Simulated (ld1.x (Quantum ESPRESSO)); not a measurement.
**Sulfur: generating and testing a TM potential**

Do these settings give a usable potential? It is generated, then checked for transferability, scattering, ghosts and hardness.

The numbers are computed with ld1.x (Quantum ESPRESSO) 7.5 (PBEsol, scalar-relativistic, spin-unpolarised reference atom).

## Step 1: The design

Typed settings, in words:

| Quantity | Value |
| --- | --- |
| element | sulfur (S, Z = 16) |
| type | norm-conserving Troullier–Martins (Kleinman–Bylander form) |
| frozen core | [Ne] |
| valence charge | 6 |
| reference configuration | 3s2 3p4 |
| partial waves | 3s (bound): rc 1.05 bohr; 3p (bound): rc 1.15 bohr; 3d channel at 0.2 Ry: rc 1.10 bohr |
| local potential | all-electron potential smoothed inside 0.95 bohr (lloc = -2) |
| core correction | a·sin(br)/r model core, default radius (core density twice the valence density) |

An earlier all-electron run gives the scale for the radii.

All-electron outer shells of the reference configuration (PBEsol, scalar-relativistic, ld1.x):

| shell | level (eV) | outermost node (bohr) | outermost maximum (bohr) |
| --- | --- | --- | --- |
| 2s | -211.24 | 0.13 | 0.39 |
| 2p | -156.32 | – | 0.33 |
| 3s | -17.19 | 0.60 | 1.40 |
| 3p | -6.98 | 0.58 | 1.61 |

## Step 2: Generation

S.in

```
 &input
   title='S', zed=16., rel=1, dft='PBESOL', iswitch=3,
   config='[Ne] 3s2 3p4 3d-2',
   nld=3, rlderiv=1.25, eminld=-3.0, emaxld=5.0, deld=0.02
 /
 &inputp
   pseudotype=2, tm=.true., lloc=-2, rcloc=0.95,
   nlcc=.true.,
   file_pseudopw='S.UPF', file_wfcaegen='ae.wfc', file_wfcncgen='nc.wfc', file_beta='beta', file_chi='chi'
 /
3
3S  1  0   2.00   0.00  1.05  1.05  0.0
3P  2  1   4.00   0.00  1.15  1.15  0.0
3D  3  2  -2.00   0.20  1.10  1.10  0.0
 &test
   configts(1)='3s2 3p4'
 /
```

Run with:

```bash
$ ld1.x < S.in > S.out
```

The output, S.out (without the banner and most projector matrices):

```text
     Program LD1 v.7.5
     --------------------------- All-electron run ----------------------------

     S
     scalar relativistic calculation

     atomic number is 16.00
     dft =PBESOL   lsd =0 sic =0 latt =0  beta=0.20 tr2=1.0E-14
     Exchange-correlation= PBESOL
                           (   1   4  10   8   0   0   0)
     mesh =1151 r(mesh) =  99.72449 a.u. xmin = -7.00 dx = 0.01250
     1 Ry =  13.60569312 eV, c = 137.03599908

     n l     nl                  e(Ry)          e(Ha)          e(eV)
     1 0     1S 1( 2.00)      -176.5249       -88.2625     -2401.7438
     2 0     2S 1( 2.00)       -15.5260        -7.7630      -211.2416
     2 1     2P 1( 6.00)       -11.4892        -5.7446      -156.3181
     3 0     3S 1( 2.00)        -1.2637        -0.6319       -17.1941
     3 1     3P 1( 4.00)        -0.5129        -0.2564        -6.9783

     final scf error:  7.7E-15 reached in  23 iterations

     Etot =    -796.812305 Ry,    -398.406152 Ha,  -10841.183695 eV

     Ekin =     799.688449 Ry,     399.844224 Ha,   10880.315627 eV
     Encl =   -1901.229872 Ry,    -950.614936 Ha,  -25867.550195 eV
     Eh   =     354.340508 Ry,     177.170254 Ha,    4821.048206 eV
     Exc  =     -49.611389 Ry,     -24.805694 Ha,    -674.997333 eV

     normalization and overlap integrals

     s(1S/1S) =  1.000000  <r> =   0.0970  <r2> =    0.0127  r(max) =   0.0633
     s(2S/2S) =  1.000000  <r> =   0.4797  <r2> =    0.2739  r(max) =   0.3877
     s(2P/2P) =  1.000000  <r> =   0.4429  <r2> =    0.2454  r(max) =   0.3254
     s(3S/3S) =  1.000000  <r> =   1.6958  <r2> =    3.3492  r(max) =   1.4048
     s(3P/3P) =  1.000000  <r> =   2.0704  <r2> =    5.1661  r(max) =   1.6119

     ------------------------ End of All-electron run ------------------------

     --------------------- Generating NC pseudopotential ---------------------

      Generating local potential from pseudized AE potential:
      Matching radius rcloc =   0.9500
      Enforcing V''(0)=0 (lloc=-2)

      Local pseudo, rcloc= 0.954 Estimated cut-off energy=    36.76 Ry

      Computing core charge for nlcc:

       r > 0.88 : true rho core
       r < 0.88 : rho core = a sin(br)/r    a=   5.53  b=   3.05

      Integrated core pseudo-charge :   2.05

      Wfc   3S  rcut= 1.054  Using Troullier-Martins method

      Wfc   3P  rcut= 1.136  Using Troullier-Martins method

      Wfc   3D  rcut= 1.108  Using Troullier-Martins method

     ------------------- End of pseudopotential generation -------------------

     [... the all-electron block is printed once more ...]


     Computing logarithmic derivative in   1.24755
     Computing logarithmic derivative in   1.24755
     Computing the partial wave expansion
     R is outside the sphere for l=    0 j= 0.00
     R is outside the sphere for l=    1 j= 0.00
     R is outside the sphere for l=    2 j= 0.00

     ---------------------- Testing the pseudopotential ----------------------

     S
     scalar relativistic calculation

     atomic number is 16.00   valence charge is  6.00
     dft =PBESOL   lsd =0 sic =0 latt =0  beta=0.20 tr2=1.0E-14
     mesh =1151 r(mesh) =  99.72449 xmin = -7.00 dx = 0.01250

     n l     nl             e AE (Ry)        e PS (Ry)    De AE-PS (Ry)
     1 0     3S   1( 2.00)       -1.26374       -1.26373       -0.00001
     2 1     3P   1( 4.00)       -0.51289       -0.51287       -0.00002

     eps = 7.3E-16  iter =  4

     Etot =    -796.812305 Ry,    -398.406152 Ha,  -10841.183695 eV
     Etotps =   -23.011026 Ry,     -11.505513 Ha,    -313.080962 eV

     Ekin =       7.528697 Ry,       3.764349 Ha,     102.433143 eV
     Encl =     -44.132114 Ry,     -22.066057 Ha,    -600.448005 eV
     Ehrt =      16.785061 Ry,       8.392531 Ha,     228.372390 eV
     Ecxc =      -7.302658 Ry,      -3.651329 Ha,     -99.357729 eV
     (Ecc =      -2.781771 Ry,      -1.390885 Ha,     -37.847917 eV)
     Epseu=       4.109988 Ry,       2.054994 Ha,      55.919241 eV

     ---------------------- End of pseudopotential test ----------------------
```

Run time: 1.1 s. Hardware: 1 thread of Neoverse-V2, shared host. This counts the later configuration tests of the new file too.

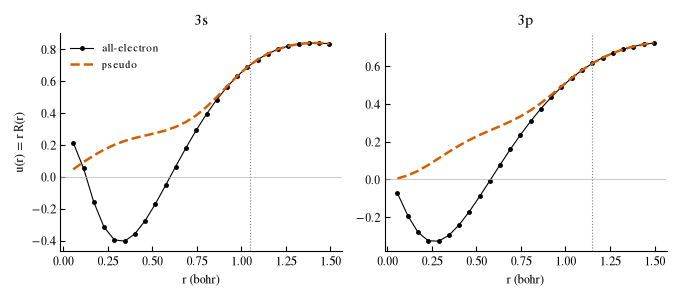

All-electron and pseudo partial waves (3s, 3p), with the matching radii dotted. The curves join 26 sampled radii.

## Step 3: Transferability test

S.test.in

```
 &input
   title='S', zed=16., rel=1, dft='PBESOL', iswitch=2,
   config='[Ne] 3s2 3p4 3d-2'
 /
 &test
   file_pseudo='S.UPF', nconf=8,
   configts(1)='3s2 3p4',
   configts(2)='3s2 3p3',
   configts(3)='3s2 3p2',
   configts(4)='3s2 3p1',
   configts(5)='3s1 3p4',
   configts(6)='3s0 3p6',
   configts(7)='3s2 3p4.3',
   configts(8)='3s2 3p0'
 /
```

Run with:

```bash
$ ld1.x < S.test.in > S.test.out
```

S.test.out, the pseudopotential blocks:

```text
     ---------------------- Testing the pseudopotential ----------------------

     S
     scalar relativistic calculation

     atomic number is 16.00   valence charge is  6.00
     dft =PBESOL   lsd =0 sic =0 latt =0  beta=0.20 tr2=1.0E-14
     mesh =1151 r(mesh) =  99.72449 xmin = -7.00 dx = 0.01250

     n l     nl             e AE (Ry)        e PS (Ry)    De AE-PS (Ry)
     1 0     3S   1( 2.00)       -1.26374       -1.26373       -0.00001
     2 1     3P   1( 4.00)       -0.51289       -0.51287       -0.00002

     eps = 3.9E-16  iter =  4

     Etot =    -796.812305 Ry,    -398.406152 Ha,  -10841.183695 eV
     Etotps =   -23.011026 Ry,     -11.505513 Ha,    -313.080960 eV

     Ekin =       7.528697 Ry,       3.764349 Ha,     102.433144 eV
     Encl =     -44.132114 Ry,     -22.066057 Ha,    -600.448006 eV
     Ehrt =      16.785061 Ry,       8.392531 Ha,     228.372390 eV
     Ecxc =      -7.302658 Ry,      -3.651329 Ha,     -99.357729 eV
     (Ecc =      -2.781771 Ry,      -1.390885 Ha,     -37.847917 eV)
     Epseu=       4.109988 Ry,       2.054994 Ha,      55.919241 eV

     ---------------------- End of pseudopotential test ----------------------

     ---------------------- Testing the pseudopotential ----------------------

     S
     [...]
     n l     nl             e AE (Ry)        e PS (Ry)    De AE-PS (Ry)
     1 0     3S   1( 2.00)       -2.02549       -2.02392       -0.00157
     2 1     3P   1( 3.00)       -1.23152       -1.23032       -0.00121

     eps = 5.4E-15  iter = 13

     Etot =    -795.949928 Ry,    -397.974964 Ha,  -10829.450459 eV
     Etotps =   -22.149081 Ry,     -11.074541 Ha,    -301.353603 eV
     dEtot_ae =       0.862377 Ry
     dEtot_ps =       0.861945 Ry,   Delta E=       0.000432 Ry

     [...]
     ---------------------- End of pseudopotential test ----------------------

     ---------------------- Testing the pseudopotential ----------------------

     S
     [...]
     n l     nl             e AE (Ry)        e PS (Ry)    De AE-PS (Ry)
     1 0     3S   1( 2.00)       -2.88994       -2.88519       -0.00475
     2 1     3P   1( 2.00)       -2.05324       -2.04914       -0.00409

     eps = 5.9E-15  iter =  9

     Etot =    -794.315237 Ry,    -397.157619 Ha,  -10807.209364 eV
     Etotps =   -20.516771 Ry,     -10.258386 Ha,    -279.144892 eV
     dEtot_ae =       2.497067 Ry
     dEtot_ps =       2.494255 Ry,   Delta E=       0.002812 Ry

     [...]
     ---------------------- End of pseudopotential test ----------------------

     ---------------------- Testing the pseudopotential ----------------------

     S
     [...]
     n l     nl             e AE (Ry)        e PS (Ry)    De AE-PS (Ry)
     1 0     3S   1( 2.00)       -3.83436       -3.82493       -0.00943  !
     2 1     3P   1( 1.00)       -2.95719       -2.94816       -0.00904  !

     eps = 6.8E-15  iter =  8

     Etot =    -791.816308 Ry,    -395.908154 Ha,  -10773.209701 eV
     Etotps =   -18.024077 Ry,      -9.012039 Ha,    -245.230061 eV
     dEtot_ae =       4.995996 Ry
     dEtot_ps =       4.986949 Ry,   Delta E=       0.009047 Ry

     [...]
     ---------------------- End of pseudopotential test ----------------------

     ---------------------- Testing the pseudopotential ----------------------

     S
     [...]
     n l     nl             e AE (Ry)        e PS (Ry)    De AE-PS (Ry)
     1 0     3S   1( 1.00)       -2.07407       -2.07207       -0.00200
     2 1     3P   1( 4.00)       -1.27364       -1.27210       -0.00154

     eps = 9.5E-15  iter = 13

     Etot =    -795.152700 Ry,    -397.576350 Ha,  -10818.603624 eV
     Etotps =   -21.352268 Ry,     -10.676134 Ha,    -290.512403 eV
     dEtot_ae =       1.659605 Ry
     dEtot_ps =       1.658758 Ry,   Delta E=       0.000846 Ry

     [...]
     ---------------------- End of pseudopotential test ----------------------

     ---------------------- Testing the pseudopotential ----------------------

     S
     [...]
     n l     nl             e AE (Ry)        e PS (Ry)    De AE-PS (Ry)
     1 0     3S   1( 0.00)       -1.35969       -1.35885       -0.00084
     2 1     3P   1( 6.00)       -0.59120       -0.59061       -0.00059

     eps = 8.4E-15  iter = 10

     Etot =    -795.292426 Ry,    -397.646213 Ha,  -10820.504693 eV
     Etotps =   -21.491424 Ry,     -10.745712 Ha,    -292.405714 eV
     dEtot_ae =       1.519879 Ry
     dEtot_ps =       1.519603 Ry,   Delta E=       0.000276 Ry

     [...]
     ---------------------- End of pseudopotential test ----------------------

     ---------------------- Testing the pseudopotential ----------------------

     S
     [...]
     n l     nl             e AE (Ry)        e PS (Ry)    De AE-PS (Ry)
     1 0     3S   1( 2.00)       -1.06098       -1.06117        0.00019
     2 1     3P   1( 4.30)       -0.32252       -0.32262        0.00009

     eps = 7.3E-15  iter =  9

     Etot =    -796.937269 Ry,    -398.468634 Ha,  -10842.883919 eV
     Etotps =   -23.136015 Ry,     -11.568008 Ha,    -314.781523 eV
     dEtot_ae =      -0.124964 Ry
     dEtot_ps =      -0.124989 Ry,   Delta E=       0.000025 Ry

     [...]
     ---------------------- End of pseudopotential test ----------------------

     ---------------------- Testing the pseudopotential ----------------------

     S
     [...]
     n l     nl             e AE (Ry)        e PS (Ry)    De AE-PS (Ry)
     1 0     3S   1( 2.00)       -4.84003       -4.82523       -0.01480  !
     2 1     3P   1( 0.00)       -3.92563       -3.90947       -0.01616  !

     eps = 8.0E-15  iter =  7

     Etot =    -788.379601 Ry,    -394.189800 Ha,  -10726.450912 eV
     Etotps =   -14.599582 Ry,      -7.299791 Ha,    -198.637428 eV
     dEtot_ae =       8.432704 Ry
     dEtot_ps =       8.411444 Ry,   Delta E=       0.021260 Ry

     [...]
     ---------------------- End of pseudopotential test ----------------------
```

The tests as a table, with energies relative to 3s2 3p4. The frozen-core shift comes from a second all-electron run, not shown, with the core orbitals held at their reference shape; it is that run's ΔE less the relaxed one.

```csv
valence configuration,charge,ΔE all-electron (eV),error AE − PS (meV),frozen-core shift (meV)
3s2 3p3,+1,11.733,+5.9,+1.3
3s2 3p2,+2,33.974,+38,+9.5
3s2 3p1,+3,67.974,+123,+39
3s1 3p4,+1,22.580,+12,+2.4
3s0 3p6,0,20.679,+3.8,+1.4
3s2 3p4.3,-0.3,-1.700,+0.3,0.0
3s2 3p0,+4,114.733,+289,+115
```

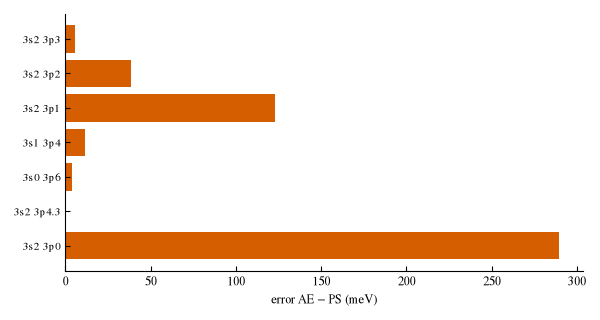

Error of the potential in each test configuration.

## Step 4: Logarithmic derivatives

Taken from the files of the generation run. The phase is arctan(r·u′/u) with u = r·R, unwrapped, with energies in Ry. A pole is an energy at which the radial function vanishes at the test radius. The pseudo phase is shifted by a multiple of π to meet the all-electron one at the reference energy. Levels narrower than the energy grid can be missing from the poles. The last column is the largest difference on the grid between −1 and +1 Ry.

| channel | radius (bohr) | reference (Ry) | poles AE | poles PS | window around the reference with phases within 0.05 rad (Ry) | largest difference near zero (rad) |
| --- | --- | --- | --- | --- | --- | --- |
| s | 1.25 | -1.26 | none | 2.85 | below 0.0 | 0.139 |
| p | 1.25 | -0.51 | none | none | below 1.2 | 0.026 |
| d | 1.25 | 0.20 | none | none | the whole range | 0.000 |

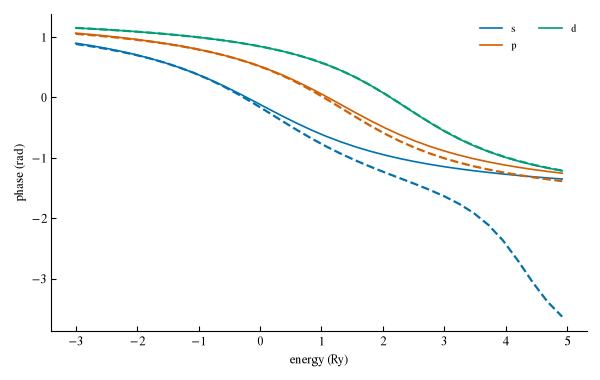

All-electron (solid) and pseudo (dashed) phases against energy.

## Step 5: Plane-wave convergence, by spherical Bessel functions

A separate test, outside the generator: the pseudo-atom's Hamiltonian at the reference potential is diagonalised in spherical Bessel functions j_l(qr) that vanish at 20 bohr, with q² up to the cutoff.

All-electron valence levels (Ry): 3s -1.2637, 3p -0.5129. The lowest levels of each channel (Ry) by cutoff; the last column sums, over occupied levels, occupation times the distance from the level at 400 Ry. A positive value at high cutoff is not a bound level.

```
cutoff (Ry)     s #1     p #1    d #1    f #1  Σ f·Δε (mRy)
          8  -1.0936  -0.4642  0.0714  0.1175         534.8
         18  -1.1958  -0.4747  0.0712  0.1175         288.5
         30  -1.2010  -0.4752  0.0712  0.1175         276.0
         50  -1.2429  -0.4893  0.0711  0.1175         136.0
         70  -1.2588  -0.5068  0.0711  0.1175          34.2
        100  -1.2600  -0.5123  0.0711  0.1175           9.5
        110  -1.2610  -0.5123  0.0711  0.1175           7.5
        160  -1.2631  -0.5128  0.0711  0.1175           1.6
        200  -1.2634  -0.5128  0.0711  0.1175           0.9
        260  -1.2635  -0.5128  0.0711  0.1175           0.4
        400  -1.2637  -0.5129  0.0711  0.1175           0.0
```

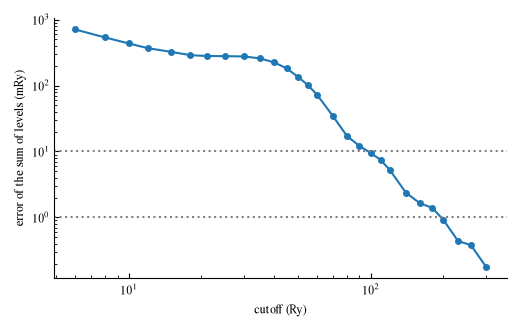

Occupation-weighted error of the valence levels against the cutoff; the dotted lines mark 10 and 1 mRy.

The sum stays within 10 mRy from 100 Ry and within 1 mRy from 200 Ry. The sum leaves out empty levels, which can need more. Ghost test: no level below the all-electron spectrum of its channel (s, p, d, f tested).

## Step 6: Summary of results

```
                                                quantity                  value
               cutoffs for 10 and 1 mRy, occupied levels      100 Ry and 200 Ry
                                            bound ghosts             none found
                            largest test error (AE − PS)  +289 meV, for 3s2 3p0
largest phase difference near zero energy, channels read              0.139 rad
```

What this shows: The worst unpolarised test, 3s2 3p0, is off by 289 meV on 114.7 eV; by total energies transferability rates as fair for so large an energy. That test lies far up in energy; among those under 40 eV, nearer to bonding, the largest error is 38 meV. The potential is hard: the looser tolerance needs 100 Ry. The slowest occupied level is 3s: taken alone it needs 140 Ry to come within 1 mRy, against 90 Ry for 3p. The Bessel-basis test finds no level below the valence levels. Of the channels read, s scatters worst near zero energy, by up to 0.14 rad. These are tests on the free atom; a crystal test is still owed.
